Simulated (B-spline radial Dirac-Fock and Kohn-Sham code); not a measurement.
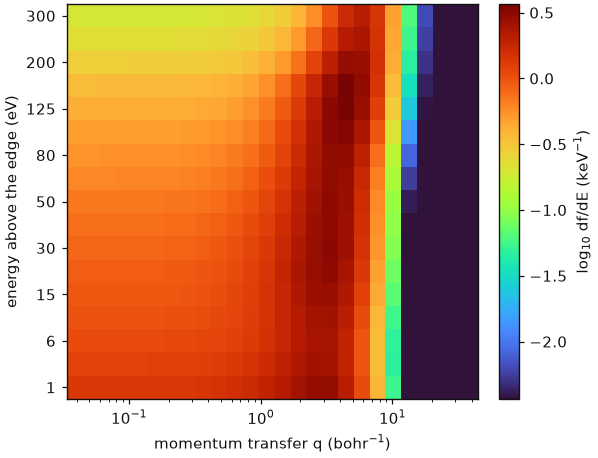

The generalised oscillator strength of one subshell against momentum transfer and energy above the edge (a Bethe surface; one row an energy, not to scale). Species: neutral nobelium, O2 (5p1/2) edge at 399.7 eV (a computed orbital energy). Level of theory: first Born approximation, a Dirac–Hartree–Slater potential with a Latter tail, continuum alone (no white lines); calculated with a B-spline radial code.

Question: What is the optical limit 30 eV above the edge?

Answer: 0.816 keV⁻¹.

Question: Is there a maximum at finite q at 30 eV above the edge?

Answer: Yes, 3.15 keV⁻¹ near q = 3.3 bohr⁻¹.
